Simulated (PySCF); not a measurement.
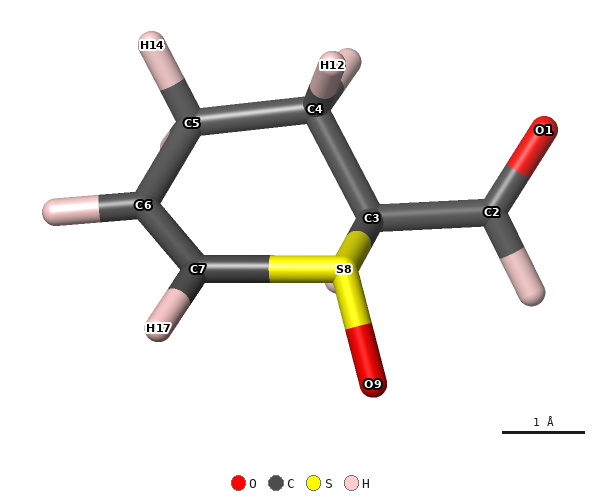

*The structure as given in the input (stick view, seen at a tilt; atoms are numbered from 1 in the order of the input).*

Bond lengths as drawn: C–C 1.32 to 1.52 Å, C–H 1.08 to 1.11 Å, C–O 1.20 Å, C–S 1.81 to 1.89 Å and O–S 1.46 Å.

**NMR shielding calculation of C6H8O2S (charge +2)**

System: C6H8O2S, charge +2.
Method: GIAO revPBE/3-21G NMR shielding, non-relativistic, gas phase (PySCF 2.14.0).

The run did not end well. The geometry comes from this level: GFN2-xTB.

**The input**
```
{"job": {"kind": "nmr", "xc": "revPBE", "basis": "3-21G", "pop": false, "scf": {"max_cycle": 71}}, "charge": 2, "multiplicity": 1}
O     -2.900135    -0.130098     1.270505
C     -2.399637     0.344118     0.285703
C     -0.986020     0.138254    -0.131062
C     -0.259284    -0.948324     0.639623
C      1.065424    -1.310361    -0.022252
C      1.880682    -0.123805    -0.421033
C      1.502621     1.138564    -0.340518
S     -0.075106     1.735847     0.324832
O     -0.503055     2.771827    -0.608847
H     -2.964687     1.017924    -0.383986
H     -0.904855     0.049244    -1.214766
H     -0.084882    -0.589230     1.656789
H     -0.894029    -1.834256     0.713658
H      1.657274    -1.936249     0.650402
H      0.881387    -1.906217    -0.922851
H      2.852078    -0.361686    -0.839449
H      2.125224     1.956477    -0.666657
```

The first line tells a small driver script what to run in PySCF; the rest is the geometry in Å.

Launched with:
```bash
OMP_NUM_THREADS=1 python <driver script> task.json out
```

**Output**
```
final grid: 144392 points
cycle   1  E = -776.3552244674  dE =  2.292e+00  |g| = 1.292e+00  |ddm| = 4.548e+00
cycle   2  E = -766.7912272881  dE =  9.564e+00  |g| = 4.672e+00  |ddm| = 8.487e+00
cycle   3  E = -776.0392624060  dE = -9.248e+00  |g| = 1.404e+00  |ddm| = 7.134e+00
cycle   4  E = -776.1976714179  dE = -1.584e-01  |g| = 1.224e+00  |ddm| = 2.709e+00
cycle   5  E = -775.7287928489  dE =  4.689e-01  |g| = 1.895e+00  |ddm| = 3.622e+00
cycle   6  E = -776.5884454224  dE = -8.597e-01  |g| = 8.262e-01  |ddm| = 1.571e+00
cycle   7  E = -776.3846443725  dE =  2.038e-01  |g| = 1.066e+00  |ddm| = 2.969e+00
cycle   8  E = -776.4928903634  dE = -1.082e-01  |g| = 9.364e-01  |ddm| = 3.033e-01
cycle   9  E = -776.6304351931  dE = -1.375e-01  |g| = 7.820e-01  |ddm| = 5.806e-01
cycle  10  E = -776.2894891566  dE =  3.409e-01  |g| = 1.080e+00  |ddm| = 1.299e+00
[... 51 cycles left out ...]
cycle  62  E = -776.3634296628  dE =  3.380e-01  |g| = 1.032e+00  |ddm| = 2.848e+00
cycle  63  E = -776.4358964287  dE = -7.247e-02  |g| = 1.027e+00  |ddm| = 4.529e-01
cycle  64  E = -776.4439014330  dE = -8.005e-03  |g| = 1.013e+00  |ddm| = 1.209e-01
cycle  65  E = -776.4057559966  dE =  3.815e-02  |g| = 1.054e+00  |ddm| = 1.257e-01
cycle  66  E = -776.4673656449  dE = -6.161e-02  |g| = 9.704e-01  |ddm| = 2.052e-01
cycle  67  E = -776.5482067896  dE = -8.084e-02  |g| = 9.213e-01  |ddm| = 4.606e-01
cycle  68  E = -776.4905434410  dE =  5.766e-02  |g| = 9.990e-01  |ddm| = 3.729e-01
cycle  69  E = -776.7660063069  dE = -2.755e-01  |g| = 4.724e-01  |ddm| = 1.274e+00
cycle  70  E = -775.0941900346  dE =  1.672e+00  |g| = 2.388e+00  |ddm| = 3.386e+00
cycle  71  E = -776.4991211015  dE = -1.405e+00  |g| = 9.585e-01  |ddm| = 2.091e+00
SCF not converged, last energy = -776.4991211015
```

**What the run reported**

- outcome: not converged
- total energy: −776.499121 hartree
- HOMO: −16.88 eV
- LUMO: −16.06 eV
- hardware: 1 CPU thread, shared host
- wall time: 41 s
- peak memory: 0.47 GiB

Some settings of this run were drawn to be unusual or wrong. The run did not converge. At least one of its steps failed, so the values that rest on that step are not results.

Hardware: one thread of Intel Xeon 6975P-C. The machine was shared with other jobs.
